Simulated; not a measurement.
A series of calculations on C3H4OS2

**1. Relaxation**

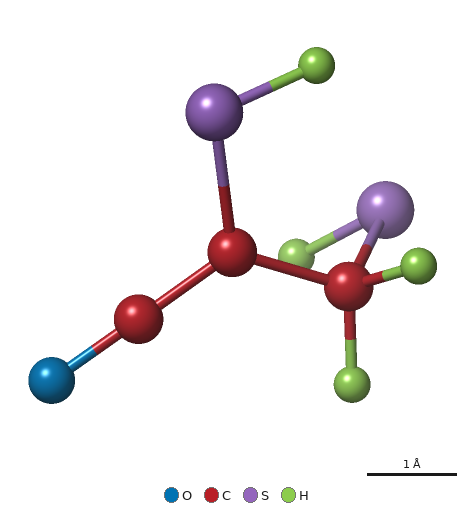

C3H4OS2, before the relaxation. Style: ball-and-stick. Shown from a free direction.

The run was meant to prepare an end point of a later path (torsion) calculation, from a guessed geometry; whether the relaxed structure still is that end point isn't judged here.

All numbers below come from RHF/def2-SVP.

Input
```yaml
crystal:
  periodic: [false, false, false]
  atoms:
    - { symbol: O, position_ang: [-0.397, -2.6784, 1.1578] }
    - { symbol: C, position_ang: [-0.2718, -1.7025, 0.4528] }
    - { symbol: C, position_ang: [-0.1198, -0.6419, -0.3002] }
    - { symbol: S, position_ang: [0.6738, -0.8788, -1.873] }
    - { symbol: C, position_ang: [-0.5392, 0.7161, 0.1128] }
    - { symbol: S, position_ang: [0.8689, 1.78, 0.6046] }
    - { symbol: H, position_ang: [0.8784, 0.3947, -2.1762] }
    - { symbol: H, position_ang: [-1.042, 1.2347, -0.6914] }
    - { symbol: H, position_ang: [-1.2235, 0.6857, 1.025] }
    - { symbol: H, position_ang: [1.2553, 1.0392, 1.6907] }
basis:
  gaussian: { orbitals: def2-SVP }
hamiltonian:
  xc: hf
relax:
  f_tol: 0.015
  max_steps: 40
```

Launched with:
```bash
dft run input.yaml --threads 2 --pin off --max-ram 3072MiB --backend cpu --events-out ev --progress --plain --runs-dir out
```

Q: Where does the relaxation end?

A: The energy falls by 68.2 kJ/mol in 10 accepted moves (11 points after the start). The largest force component goes from 5.3 to 0.0057 eV/Å. The line search rejected the trial step at point 7 of the run, counted from 0. The atom that moves furthest after the best rigid fit is H7 (1.04 Å). By element the largest moves are H 1.04 Å, S 0.40 Å, O 0.27 Å, C 0.18 Å. Among the contacts that change: O1–C2 1.210 → 1.136 Å, C5–H9 1.141 → 1.089 Å, S6–H10 1.370 → 1.335 Å, C3–C5 1.480 → 1.505 Å. Bond angles that change, for instance: S6–C5–H9 105.2° → 109.2°, S4–C3–C5 119.7° → 122.1°. Among other motions, groups turn about C3–S4 by about 70°.

History of the run:

```json
{"step": "0", "E − E(0), kJ/mol": "0.00", "largest force component, eV/Å": "5.2980", "note": ""}
{"step": "1", "E − E(0), kJ/mol": "-39.93", "largest force component, eV/Å": "1.1464", "note": ""}
{"step": "2", "E − E(0), kJ/mol": "-48.15", "largest force component, eV/Å": "1.2613", "note": ""}
{"step": "3", "E − E(0), kJ/mol": "-56.41", "largest force component, eV/Å": "0.5660", "note": ""}
{"step": "4", "E − E(0), kJ/mol": "-61.31", "largest force component, eV/Å": "0.7583", "note": ""}
{"step": "5", "E − E(0), kJ/mol": "-65.58", "largest force component, eV/Å": "0.2738", "note": ""}
{"step": "6", "E − E(0), kJ/mol": "-65.82", "largest force component, eV/Å": "0.6065", "note": ""}
{"step": "7", "E − E(0), kJ/mol": "-65.25", "largest force component, eV/Å": "0.7891", "note": "rejected"}
{"step": "8", "E − E(0), kJ/mol": "-68.08", "largest force component, eV/Å": "0.1226", "note": ""}
{"step": "9", "E − E(0), kJ/mol": "-68.17", "largest force component, eV/Å": "0.0335", "note": ""}
{"step": "10", "E − E(0), kJ/mol": "-68.18", "largest force component, eV/Å": "0.0186", "note": ""}
{"step": "11", "E − E(0), kJ/mol": "-68.18", "largest force component, eV/Å": "0.0057", "note": ""}
```

The structure at the end:

```xyz
10

O    -0.3495   -2.6701    0.8925
C    -0.2806   -1.6913    0.3196
C    -0.2172   -0.5598   -0.3518
S     0.3544   -0.6850   -2.0272
C    -0.6390    0.7519    0.2547
S     0.7247    1.9417    0.5228
H     1.6090   -0.2593   -1.8450
H    -1.3171    1.2662   -0.4247
H    -1.1708    0.5990    1.1925
H     1.3691    1.2555    1.4695
```

The end point in the same view:

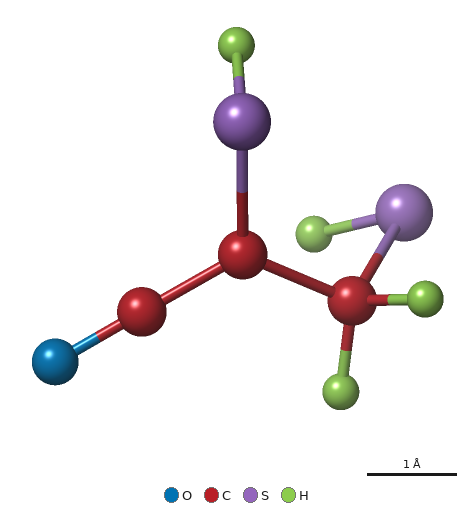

**2. Relaxation**

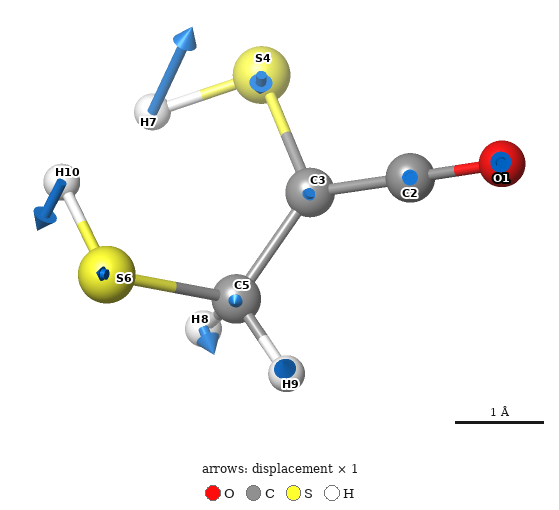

A relaxation of C$_{3}$H$_{4}$OS$_{2}$. The starting structure is drawn; blue arrows show the displacements, at their true length. The two geometries are superimposed by the best rigid fit.

A ball-and-stick model, seen at a tilt.

The run was meant to prepare an end point of a later path (torsion) calculation, from a guessed geometry; whether the relaxed structure still is that end point isn't judged here.

Level of theory: RHF/def2-SVP.

Input file:
```yaml
crystal:
  periodic: [false, false, false]
  atoms:
    - { symbol: O, position_ang: [-0.397, -2.6784, 1.1578] }
    - { symbol: C, position_ang: [-0.2718, -1.7025, 0.4528] }
    - { symbol: C, position_ang: [-0.1198, -0.6419, -0.3002] }
    - { symbol: S, position_ang: [0.6738, -0.8788, -1.873] }
    - { symbol: C, position_ang: [-0.5392, 0.7161, 0.1128] }
    - { symbol: S, position_ang: [0.8689, 1.78, 0.6046] }
    - { symbol: H, position_ang: [0.8784, 0.3947, -2.1762] }
    - { symbol: H, position_ang: [-1.042, 1.2347, -0.6914] }
    - { symbol: H, position_ang: [-1.2235, 0.6857, 1.025] }
    - { symbol: H, position_ang: [1.57668, 1.65523, -0.5621] }
basis:
  gaussian: { orbitals: def2-SVP }
hamiltonian:
  xc: hf
relax:
  f_tol: 0.015
  max_steps: 40
```

Launched with:
```bash
dft run input.yaml --threads 2 --pin off --max-ram 3072MiB --backend cpu --events-out ev --progress --plain --runs-dir out
```

**Atoms of which element are displaced furthest, and by how much?**

Hydrogen: up to 1.29 Å, against 0.35 Å for sulfur.

**Describe the change and its energy.**

H7 moves most after the best rigid fit: 1.29 Å. Largest moves by element: H 1.29 Å, S 0.35 Å, O 0.29 Å, C 0.16 Å. Among the contacts that change: O1–C2 1.210 → 1.136 Å, C5–H9 1.141 → 1.090 Å, S6–H10 1.370 → 1.334 Å, C3–C5 1.480 → 1.507 Å. Bond angles that change, for instance: S4–C3–C5 119.7° → 122.1°, S6–C5–H8 106.2° → 108.4°, C3–C5–S6 112.9° → 115.1°. Among other motions, groups turn about C3–S4 by about 75°. Over 13 geometry steps the energy falls by 0.796 eV. The largest force component goes from 5.4 to 0.011 eV/Å.

**3. Path**

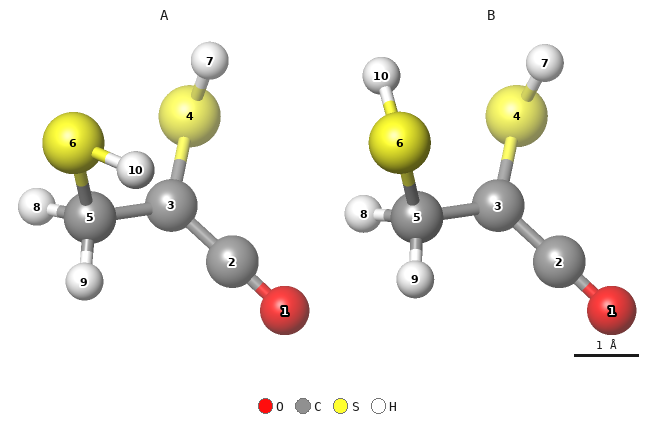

The two relaxed end points of a path for C3H4OS2. The picture is a ball-and-stick view, seen from a free direction.

Level of theory: RHF/def2-SVP.

Settings: 5 movable images; climbing image; force threshold 0.05 eV/Å; iteration limit 60.

Start:
```xyz
10

O    -0.3297   -2.6660    0.9121
C    -0.2665   -1.6913    0.3316
C    -0.2096   -0.5648   -0.3486
S     0.3742   -0.6982   -2.0193
C    -0.6478    0.7476    0.2443
S     0.7025    1.9527    0.5114
H     1.6234   -0.2589   -1.8324
H    -1.3264    1.2498   -0.4437
H    -1.1843    0.5973    1.1798
H     1.3473    1.2806    1.4678
```

End:
```xyz
10

O    -0.6857   -2.8429    0.6005
C    -0.4569   -1.8036    0.2039
C    -0.2042   -0.5996   -0.2661
S     0.6063   -0.5381   -1.8432
C    -0.6023    0.6486    0.4782
S     0.7913    1.6541    1.1071
H     1.8695   -0.4044   -1.4215
H    -1.2255    1.2799   -0.1519
H    -1.1872    0.3953    1.3618
H     1.1779    2.1596   -0.0657
```

### What barrier does the band find between them, and by what path?

The highest point, image 2, lies 0.144 eV above the start and 0.127 eV above the end; the end is at +0.016 eV relative to the start. The motion is a rotation about the C5–S6 bond by about 140°. No bond forms or breaks between the ends. Bond angles that change up to the highest image, for instance: S6–C5–H8 104.4° → 107.6°, S6–C5–H9 109.2° → 106.6°. The band is converged. At the top, the vibrational analysis gives one imaginary mode (279i cm⁻¹), as a transition state must have.

Energies of the converged images:

```tsv
image	path (Å)	E (eV)
0	0.00	0.000
1	0.59	0.058
2	1.18	0.144
3	1.63	0.098
4	2.08	0.048
5	2.53	0.026
6	2.97	0.016
```

The geometry at the top of the path:

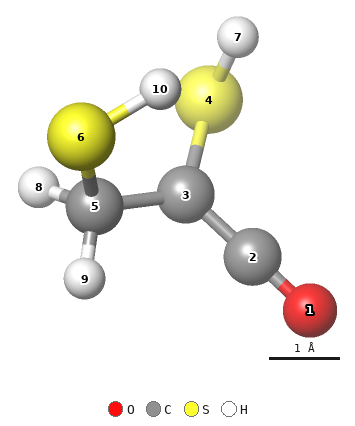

Cost: 80 s on 2 threads of Intel(R) Xeon(R) Platinum 8488C (Sapphire Rapids), on a shared host, peak memory 0.26 GiB.
